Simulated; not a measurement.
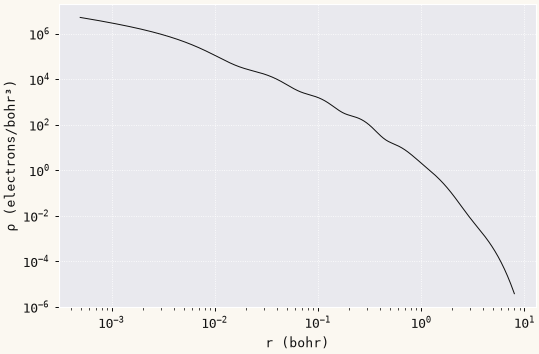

System: the Md⁺ ion, configuration [Rn] 5f13 7s1 (high spin). All numbers are computed, not measured: scalar-relativistic Kohn-Sham, PBE, spin-polarised, spherical densities, point nucleus (the in-house radial solver).

The plot shows the electron density ρ(r) on a logarithmic scale.

Question: Describe it and give its main numbers.

Answer: The density falls from 5.2×10⁶ electrons/bohr³ at the inner end (r = 0.00050 bohr) to 0.001 at r = 4.30 bohr, a common measure of the size of an atom or ion. The highest occupied orbital, 7s up (⟨r⟩ = 3.43 bohr, −10.0 eV), is also the most diffuse and sets the fall-off far out: over the last part drawn ln ρ falls by 1.6 per bohr, against 2√(−2ε) = 1.7 for the pure exponential. The steps in the slope mark the shells; the radial density has its minima at 0.015, 0.065, 0.18 and 0.51 bohr.

Timing: the run behind this took 0.44 s of wall time on one thread (processor not recorded).
